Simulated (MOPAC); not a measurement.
Geometry relaxation of CH$_{6}$ClSi$_{2}$ (charge +1) (part 1 of 2)

- system: CH$_{6}$ClSi$_{2}$, charge +1
- method: PM7, closed shell, dispersion built in (MOPAC 23.2.5)

The geometry was optimised with PM7.

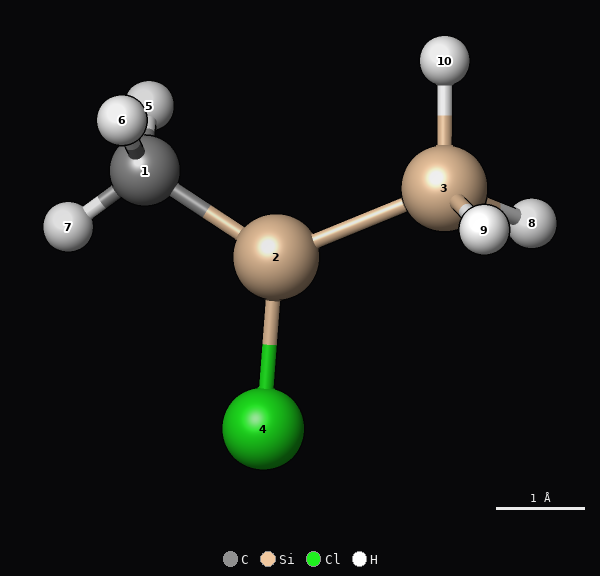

*The structure as given in the input (ball-and-stick view, seen at a tilt; atoms are numbered from 1 in the order of the input).*

Bond lengths as drawn: Cl–Si 1.99 Å, C–H 1.11 Å, C–Si 1.82 Å, H–Si 1.47 Å and Si–Si 2.14 Å.

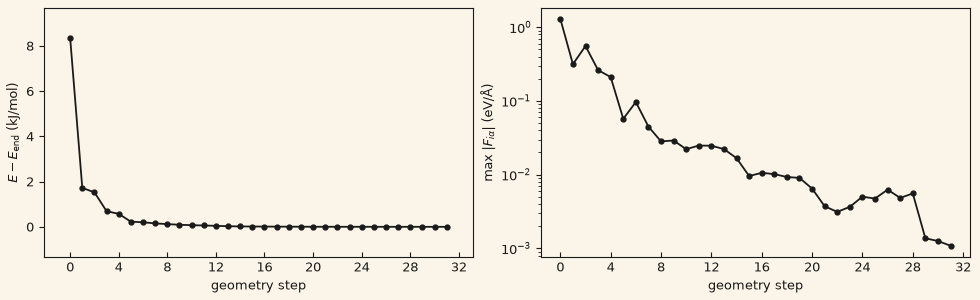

*Progress of the relaxation, step by step (steps are counted from 0).*

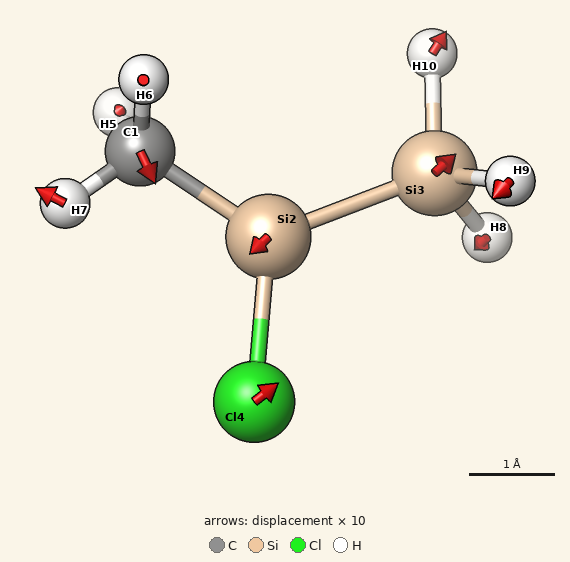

*The starting structure with the displacements as red arrows, magnified 10 times (ball-and-stick view, seen at a tilt). The two geometries are laid on each other by the best rigid fit.*

C1 moves most after the best rigid fit: 0.044 Å. By element the largest moves are C 0.044 Å, H 0.041 Å, Si 0.038 Å, Cl 0.038 Å. Among the contacts that change: Si2–Si3 2.142 → 2.208 Å, Si2–Cl4 1.994 → 1.946 Å, C1–Si2 1.815 → 1.770 Å, C1–H5 1.111 → 1.130 Å. Among the angles that change: H5–C1–H6 105.7° → 101.3°, Si2–C1–H7 111.0° → 114.9°, Si2–Si3–H9 111.3° → 108.0°. After 31 geometry steps the energy has fallen by 8.36 kJ/mol. The largest force component goes from 1.3 to 0.0011 eV/Å. (Atoms are counted from 1 in the order of the input.)

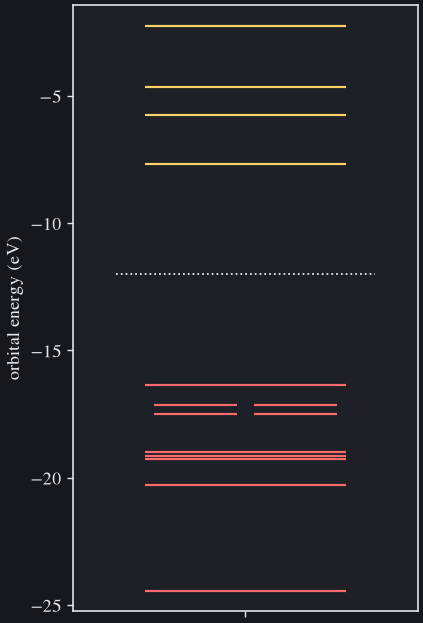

*Orbital energies near the frontier; the dotted line parts filled from empty levels, and levels within 0.02 eV of each other stand side by side.*

Highest filled −16.34 eV, lowest empty −7.67 eV, 8.67 eV apart.

These pictures come from the run below.

### Input (ch6clsi2.mop)
```
DISP CHARGE=1 CYCLES=300 GNORM=0.05 PM7 AUX(PRECISION=6) T=10M THREADS=1
job CH6ClSi2

C     -0.733723 +1     1.353613 +1    -0.887785 +1
Si    -0.538152 +1    -0.332274 +1    -0.243441 +1
Si     1.212223 +1    -1.062827 +1     0.752944 +1
Cl    -2.065515 +1    -1.594532 +1    -0.466385 +1
H     -0.008732 +1     1.611459 +1    -1.689401 +1
H     -0.621539 +1     2.144758 +1    -0.115853 +1
H     -1.745232 +1     1.497564 +1    -1.330410 +1
H      1.718941 +1    -2.281646 +1     0.113561 +1
H      0.931876 +1    -1.385087 +1     2.156028 +1
H      2.303523 +1    -0.084273 +1     0.743768 +1
```

Launch command:
```bash
mopac ch6clsi2.mop
```

### Output
```
MOPAC v23.2.5
PM7 CALCULATION RESULTS

 *  PM7        - The PM7 Hamiltonian to be used
 *
 *
 *
 *                 CHARGE ON SYSTEM = +1
 *
 *
 *
 *  THREADS=1  - MULTI-THREADING NOT USED
 *  CYCLES=    - DO A MAXIMUM OF 300 STEPS
 *  GNORM      - EXIT WHEN GRADIENT NORM DROPS BELOW 0.050
 *  AUX        - OUTPUT AUXILIARY INFORMATION
 *  DISP       - PRINT DISPERSION AND HYDROGEN BOND ENERGIES
DISP CHARGE=1 CYCLES=300 GNORM=0.05 PM7 AUX(PRECISION=6) T=10M THREADS=1
 job CH6ClSi2

   ATOM   CHEMICAL          X               Y               Z
  NUMBER   SYMBOL      (ANGSTROMS)     (ANGSTROMS)     (ANGSTROMS)

     1       C         -0.73372300  *   1.35361300  *  -0.88778500  *
     2      Si         -0.53815200  *  -0.33227400  *  -0.24344100  *
     3      Si          1.21222300  *  -1.06282700  *   0.75294400  *
     4      Cl         -2.06551500  *  -1.59453200  *  -0.46638500  *
     5       H         -0.00873200  *   1.61145900  *  -1.68940100  *
     6       H         -0.62153900  *   2.14475800  *  -0.11585300  *
     7       H         -1.74523200  *   1.49756400  *  -1.33041000  *
     8       H          1.71894100  *  -2.28164600  *   0.11356100  *
     9       H          0.93187600  *  -1.38508700  *   2.15602800  *
    10       H          2.30352300  *  -0.08427300  *   0.74376800  *

          CARTESIAN COORDINATES

    NO.       ATOM           X           Y           Z

     1         C         -0.7337      1.3536     -0.8878
     2        Si         -0.5382     -0.3323     -0.2434
     3        Si          1.2122     -1.0628      0.7529
     4        Cl         -2.0655     -1.5945     -0.4664
     5         H         -0.0087      1.6115     -1.6894
     6         H         -0.6215      2.1448     -0.1159
     7         H         -1.7452      1.4976     -1.3304
     8         H          1.7189     -2.2816      0.1136
     9         H          0.9319     -1.3851      2.1560
    10         H          2.3035     -0.0843      0.7438

           Empirical Formula: C H6 Si2 Cl  =    10 atoms

      MOLECULAR POINT GROUP   :   C1

      RHF CALCULATION, NO. OF DOUBLY OCCUPIED LEVELS = 12

          Geometry optimization using EF

          DIAGONAL MATRIX USED AS START HESSIAN

 CYCLE:     1 TIME:   0.008 TIME LEFT: 10.00M  GRAD.:    55.019 HEAT:  170.8813
 CYCLE:     2 TIME:   0.008 TIME LEFT: 10.00M  GRAD.:    16.326 HEAT:  169.2949
 CYCLE:     3 TIME:   0.000 TIME LEFT: 10.00M  GRAD.:    23.119 HEAT:  169.2476
 CYCLE:     4 TIME:   0.000 TIME LEFT: 10.00M  GRAD.:    12.754 HEAT:  169.0485
 CYCLE:     5 TIME:   0.008 TIME LEFT: 10.00M  GRAD.:    11.835 HEAT:  169.0203
 CYCLE:     6 TIME:   0.000 TIME LEFT: 10.00M  GRAD.:     2.966 HEAT:  168.9375
 CYCLE:     7 TIME:   0.000 TIME LEFT: 10.00M  GRAD.:     3.847 HEAT:  168.9314
 CYCLE:     8 TIME:   0.008 TIME LEFT: 10.00M  GRAD.:     2.059 HEAT:  168.9195
 CYCLE:     9 TIME:   0.000 TIME LEFT: 10.00M  GRAD.:     1.705 HEAT:  168.9119
 CYCLE:    10 TIME:   0.000 TIME LEFT: 10.00M  GRAD.:     1.702 HEAT:  168.9051
 CYCLE:    11 TIME:   0.000 TIME LEFT: 10.00M  GRAD.:     1.289 HEAT:  168.9005
 CYCLE:    12 TIME:   0.008 TIME LEFT: 10.00M  GRAD.:     1.211 HEAT:  168.8974
 CYCLE:    13 TIME:   0.000 TIME LEFT: 10.00M  GRAD.:     1.278 HEAT:  168.8937
 CYCLE:    14 TIME:   0.008 TIME LEFT: 10.00M  GRAD.:     1.260 HEAT:  168.8896
 CYCLE:    15 TIME:   0.000 TIME LEFT: 10.00M  GRAD.:     0.739 HEAT:  168.8873
 CYCLE:    16 TIME:   0.000 TIME LEFT: 10.00M  GRAD.:     0.550 HEAT:  168.8866
 CYCLE:    17 TIME:   0.008 TIME LEFT: 10.00M  GRAD.:     0.470 HEAT:  168.8858
 CYCLE:    18 TIME:   0.000 TIME LEFT: 10.00M  GRAD.:     0.492 HEAT:  168.8853
 CYCLE:    19 TIME:   0.000 TIME LEFT: 10.00M  GRAD.:     0.491 HEAT:  168.8846
 CYCLE:    20 TIME:   0.000 TIME LEFT: 10.00M  GRAD.:     0.401 HEAT:  168.8843
 CYCLE:    21 TIME:   0.008 TIME LEFT: 10.00M  GRAD.:     0.320 HEAT:  168.8839
 CYCLE:    22 TIME:   0.000 TIME LEFT: 10.00M  GRAD.:     0.197 HEAT:  168.8837
 CYCLE:    23 TIME:   0.000 TIME LEFT: 10.00M  GRAD.:     0.151 HEAT:  168.8837
 CYCLE:    24 TIME:   0.008 TIME LEFT: 10.00M  GRAD.:     0.168 HEAT:  168.8836
 CYCLE:    25 TIME:   0.000 TIME LEFT: 10.00M  GRAD.:     0.216 HEAT:  168.8835
 CYCLE:    26 TIME:   0.000 TIME LEFT: 10.00M  GRAD.:     0.207 HEAT:  168.8834
 CYCLE:    27 TIME:   0.008 TIME LEFT: 10.00M  GRAD.:     0.225 HEAT:  168.8833
 CYCLE:    28 TIME:   0.000 TIME LEFT: 10.00M  GRAD.:     0.172 HEAT:  168.8832
 CYCLE:    29 TIME:   0.000 TIME LEFT: 10.00M  GRAD.:     0.283 HEAT:  168.8833
 CYCLE:    30 TIME:   0.008 TIME LEFT: 10.00M  GRAD.:     0.066 HEAT:  168.8831
 CYCLE:    31 TIME:   0.000 TIME LEFT: 10.00M  GRAD.:     0.058 HEAT:  168.8831
 CYCLE:    32 TIME:   0.000 TIME LEFT: 10.00M  GRAD.:     0.048 HEAT:  168.8831

     GRADIENT =  0.04806 IS LESS THAN CUTOFF =  0.05000

 -------------------------------------------------------------------------------
 DISP CHARGE=1 CYCLES=300 GNORM=0.05 PM7 AUX(PRECISION=6) T=10M THREADS=1
 job CH6ClSi2

     GEOMETRY OPTIMISED USING EIGENVECTOR FOLLOWING (EF).
     SCF FIELD WAS ACHIEVED

                              PM7 CALCULATION

          FINAL HEAT OF FORMATION =        168.88313 KCAL/MOL =     706.60701 KJ/MOL

          TOTAL ENERGY            =     -15349.32907 KCAL/MOL = ELECTRONIC ENERGY + CORE-CORE REPULSION
          ENERGY OF ATOMS         =      15518.65896 KCAL/MOL
                              SUM =        169.32990 KCAL/MOL
          DISPERSION ENERGY       =         -0.44677 KCAL/MOL
                              SUM =        168.88313 KCAL/MOL = FINAL HEAT OF FORMATION

          TOTAL ENERGY            =       -665.60991 EV
          ELECTRONIC ENERGY       =      -1945.35168 EV
          CORE-CORE REPULSION     =       1279.74177 EV
          COSMO AREA              =        144.96 SQUARE ANGSTROMS
          COSMO VOLUME            =        141.14 CUBIC ANGSTROMS

          GRADIENT NORM           =          0.04806          =       0.01520 PER ATOM
          IONIZATION POTENTIAL    =         16.344381 EV
          HOMO LUMO ENERGIES (EV) =        -16.344 -7.670
          NO. OF FILLED LEVELS    =         12
          MOLECULAR WEIGHT        =        109.6824         POINT GROUP:  C1

          MOLECULAR DIMENSIONS (Angstroms)

            Atom       Atom       Distance
            H     8    H     7     5.35248
            H    10   Cl     4     4.31057
            H     5    H     9     3.10124

          SCF CALCULATIONS        =         34

          WALL-CLOCK TIME         =      0.094 SECONDS
          COMPUTATION TIME        =      0.089 SECONDS

   ATOM   CHEMICAL          X               Y               Z
  NUMBER   SYMBOL      (ANGSTROMS)     (ANGSTROMS)     (ANGSTROMS)

     1       C         -0.74742660  *   1.32100143  *  -0.88331107  *
     2      Si         -0.57252773  *  -0.32700753  *  -0.26088938  *
     3      Si          1.23883798  *  -1.06816028  *   0.76176647  *
     4      Cl         -2.04490699  *  -1.58400013  *  -0.45636018  *
     5       H          0.00109823  *   1.62362603  *  -1.67355017  *
     6       H         -0.61374920  *   2.14615641  *  -0.12364444  *
     7       H         -1.74460743  *   1.54515516  *  -1.35531928  *
     8       H          1.69955728  *  -2.28993805  *   0.08648375  *
     9       H          0.87729212  *  -1.38974215  *   2.15046741  *
    10       H          2.32529589  *  -0.08201502  *   0.76388972  *

                             CARTESIAN COORDINATES

   1    C       -0.747426599     1.321001429    -0.883311068
   2   Si       -0.572527732    -0.327007534    -0.260889379
   3   Si        1.238837977    -1.068160280     0.761766467
   4   Cl       -2.044906993    -1.584000130    -0.456360181
   5    H        0.001098231     1.623626034    -1.673550169
   6    H       -0.613749196     2.146156413    -0.123644441
   7    H       -1.744607432     1.545155162    -1.355319279
   8    H        1.699557281    -2.289938046     0.086483747
   9    H        0.877292119    -1.389742152     2.150467406
  10    H        2.325295892    -0.082015023     0.763889720

           Empirical Formula: C H6 Si2 Cl  =    10 atoms

      MOLECULAR POINT GROUP   :   C1

                  EIGENVALUES
 -32.12771 -30.16969 -24.44523 -20.28290 -19.27427 -19.13564 -18.99707 -17.50567
 -17.49138 -17.14640 -17.12661 -16.34438  -7.66966  -5.75923  -4.65522  -2.23717
  -2.22632  -1.85665   0.05829   0.22322   1.49197   2.96072  13.55179  13.79644
  14.70636  15.05986  15.32431  16.36370  16.74418  16.79659  17.53516  18.24171
  61.93399  62.03354  62.21303  62.71851  62.73106

              NET ATOMIC CHARGES AND DIPOLE CONTRIBUTIONS

  ATOM NO.   TYPE          CHARGE      No. of ELECS.   s-Pop       p-Pop       d-Pop
    1          C          -0.632228        4.6322     1.03967     3.59256
    2         Si           0.490520        3.5095     0.98367     2.35155     0.17426
    3         Si           0.062363        3.9376     0.91442     2.93545     0.08777
    4         Cl           0.120065        6.8799     1.98023     4.89702     0.00268
    5          H           0.245050        0.7550     0.75495
    6          H           0.244669        0.7553     0.75533
    7          H           0.234253        0.7657     0.76575
    8          H           0.080091        0.9199     0.91991
    9          H           0.080153        0.9198     0.91985
   10          H           0.075064        0.9249     0.92494
 DIPOLE           X         Y         Z       TOTAL
 POINT-CHG.     1.896     2.123     0.093     2.847
 HYBRID        -0.905     0.753    -0.654     1.347
 SUM            0.990     2.876    -0.561     3.093

          ATOMIC ORBITAL ELECTRON POPULATIONS

     Atom    s        px        py        pz      x^2-y^2     xz        z^2       yz        xy
    1  C   1.03967   1.23789   1.14272   1.21195
    2 Si   0.98367   0.96650   0.89897   0.48608   0.05573   0.02648   0.01657   0.03640   0.03907
    3 Si   0.91442   0.88592   1.04120   1.00833   0.01267   0.01563   0.01938   0.01488   0.02522
    4 Cl   1.98023   1.47291   1.61057   1.81354   0.00067   0.00029   0.00048   0.00018   0.00107
    5  H   0.75495
    6  H   0.75533
    7  H   0.76575
    8  H   0.91991
    9  H   0.91985
   10  H   0.92494

 *                    *
 * JOB ENDED NORMALLY *
 *                    *

 TOTAL JOB TIME:             0.09 SECONDS

 == MOPAC DONE ==
```

### Trajectory as extended XYZ (Å, eV, eV/Å), 32 frames, from step=0 to step=31
```
10
Properties=species:S:1:pos:R:3:forces:R:3 step=0 energy=7.41012
C    -0.7337    1.3536   -0.8878   -0.0949  -1.3008   0.4108
Si   -0.5382   -0.3323   -0.2434   -1.2684  -0.0225  -0.5124
Si    1.2122   -1.0628    0.7529    0.6069  -0.1449   0.2746
Cl   -2.0655   -1.5945   -0.4664    0.7773   0.6483   0.1099
H    -0.0087    1.6115   -1.6894    0.1875   0.2447  -0.1903
H    -0.6215    2.1448   -0.1159    0.0805   0.3415   0.0920
H    -1.7452    1.4976   -1.3304   -0.1981   0.2502  -0.1658
H     1.7189   -2.2816    0.1136   -0.0343  -0.0989  -0.0997
H     0.9319   -1.3851    2.1560   -0.1237  -0.0070   0.0914
H     2.3035   -0.0843    0.7438    0.0674   0.0893  -0.0106
10
Properties=species:S:1:pos:R:3:forces:R:3 step=1 energy=7.34132
C    -0.7367    1.3191   -0.8700   -0.0600   0.0513  -0.2932
Si   -0.5607   -0.3319   -0.2657   -0.2281  -0.0813   0.0395
Si    1.2223   -1.0646    0.7622    0.2781  -0.1078  -0.0111
Cl   -2.0524   -1.5773   -0.4630    0.1257   0.0918   0.0028
H    -0.0060    1.6185   -1.6973   -0.1566  -0.0210   0.3158
H    -0.6206    2.1542   -0.1117    0.0552  -0.1182  -0.1467
H    -1.7490    1.5044   -1.3371    0.0638   0.1230   0.0285
H     1.7184   -2.2838    0.1087   -0.0433  -0.0345  -0.0476
H     0.9298   -1.3851    2.1594   -0.1208  -0.0101   0.1159
H     2.3045   -0.0812    0.7430    0.0860   0.1068  -0.0040
10
Properties=species:S:1:pos:R:3:forces:R:3 step=2 energy=7.33927
C    -0.7407    1.3118   -0.8861   -0.2668   0.0647   0.5563
Si   -0.5745   -0.3346   -0.2622    0.2880   0.1334   0.1069
Si    1.2317   -1.0692    0.7635    0.0772  -0.0355   0.1571
Cl   -2.0453   -1.5687   -0.4642   -0.2761  -0.2448  -0.0337
H    -0.0093    1.6210   -1.6594    0.2861   0.1195  -0.3416
H    -0.6196    2.1519   -0.1227    0.0098  -0.1940  -0.1291
H    -1.7493    1.5128   -1.3321   -0.0960   0.1048  -0.1437
H     1.7174   -2.2853    0.0998   -0.0281  -0.0370  -0.0318
H     0.9263   -1.3862    2.1734   -0.0448   0.0321  -0.1371
H     2.3066   -0.0747    0.7434    0.0507   0.0569  -0.0033
10
Properties=species:S:1:pos:R:3:forces:R:3 step=3 energy=7.33064
C    -0.7436    1.3157   -0.8749   -0.1511  -0.1753  -0.2620
Si   -0.5711   -0.3319   -0.2612    0.0987  -0.0101   0.1095
Si    1.2341   -1.0709    0.7666    0.1096   0.0096  -0.0026
Cl   -2.0492   -1.5720   -0.4656   -0.0982  -0.1019  -0.0165
H    -0.0068    1.6226   -1.6720    0.0553  -0.0041  -0.0466
H    -0.6188    2.1450   -0.1406    0.0520   0.2133   0.2564
H    -1.7496    1.5167   -1.3428   -0.0051   0.0595  -0.0245
H     1.7166   -2.2869    0.0964   -0.0315  -0.0128  -0.0101
H     0.9250   -1.3848    2.1684   -0.0585   0.0003  -0.0094
H     2.3079   -0.0721    0.7407    0.0287   0.0215   0.0060
10
Properties=species:S:1:pos:R:3:forces:R:3 step=4 energy=7.32942
C    -0.7470    1.3135   -0.8829    0.1176   0.1815   0.0269
Si   -0.5660   -0.3285   -0.2491   -0.2111  -0.0821  -0.0874
Si    1.2362   -1.0715    0.7664    0.1456   0.0209  -0.0657
Cl   -2.0539   -1.5750   -0.4695    0.1298   0.0755   0.0371
H    -0.0039    1.6240   -1.6868   -0.1186  -0.0671   0.1627
H    -0.6175    2.1502   -0.1219   -0.0071  -0.1484  -0.1524
H    -1.7498    1.5207   -1.3493    0.0007   0.0362  -0.0144
H     1.7157   -2.2880    0.0935   -0.0305  -0.0041  -0.0060
H     0.9238   -1.3844    2.1624   -0.0624  -0.0261   0.0899
H     2.3089   -0.0710    0.7402    0.0360   0.0136   0.0094
10
Properties=species:S:1:pos:R:3:forces:R:3 step=5 energy=7.32583
C    -0.7466    1.3148   -0.8817   -0.0346   0.0228  -0.0041
Si   -0.5704   -0.3310   -0.2528   -0.0258   0.0106  -0.0143
Si    1.2387   -1.0716    0.7663    0.0573   0.0078   0.0308
Cl   -2.0521   -1.5731   -0.4683   -0.0055  -0.0331   0.0120
H    -0.0051    1.6228   -1.6769   -0.0028  -0.0238   0.0165
H    -0.6174    2.1476   -0.1286    0.0011  -0.0262  -0.0083
H    -1.7502    1.5227   -1.3512    0.0283   0.0297   0.0008
H     1.7150   -2.2884    0.0930   -0.0237  -0.0063  -0.0041
H     0.9224   -1.3852    2.1687   -0.0341   0.0012  -0.0359
H     2.3095   -0.0702    0.7417    0.0398   0.0171   0.0066
10
Properties=species:S:1:pos:R:3:forces:R:3 step=6 energy=7.32556
C    -0.7477    1.3156   -0.8825   -0.0326  -0.0171   0.0214
Si   -0.5718   -0.3304   -0.2546    0.0102  -0.0114   0.0152
Si    1.2411   -1.0725    0.7688    0.0410   0.0392  -0.0967
Cl   -2.0524   -1.5735   -0.4677   -0.0114  -0.0380   0.0097
H    -0.0050    1.6219   -1.6738    0.0299  -0.0047  -0.0326
H    -0.6171    2.1462   -0.1296   -0.0006   0.0065   0.0218
H    -1.7495    1.5254   -1.3519    0.0014   0.0325  -0.0122
H     1.7141   -2.2892    0.0912   -0.0227   0.0074   0.0068
H     0.9211   -1.3854    2.1646   -0.0475  -0.0194   0.0568
H     2.3108   -0.0690    0.7423    0.0322   0.0049   0.0096
10
Properties=species:S:1:pos:R:3:forces:R:3 step=7 energy=7.32504
C    -0.7487    1.3159   -0.8826   -0.0084  -0.0165  -0.0009
Si   -0.5725   -0.3301   -0.2539    0.0029  -0.0182   0.0083
Si    1.2433   -1.0724    0.7679   -0.0046   0.0448  -0.0210
Cl   -2.0532   -1.5741   -0.4680    0.0038  -0.0269   0.0136
H    -0.0041    1.6208   -1.6742    0.0156  -0.0095  -0.0154
H    -0.6166    2.1453   -0.1292   -0.0036   0.0151   0.0238
H    -1.7487    1.5290   -1.3546    0.0047   0.0208  -0.0008
H     1.7129   -2.2899    0.0916   -0.0115  -0.0038  -0.0013
H     0.9189   -1.3861    2.1669   -0.0279  -0.0038  -0.0126
H     2.3124   -0.0681    0.7448    0.0291  -0.0020   0.0064
```
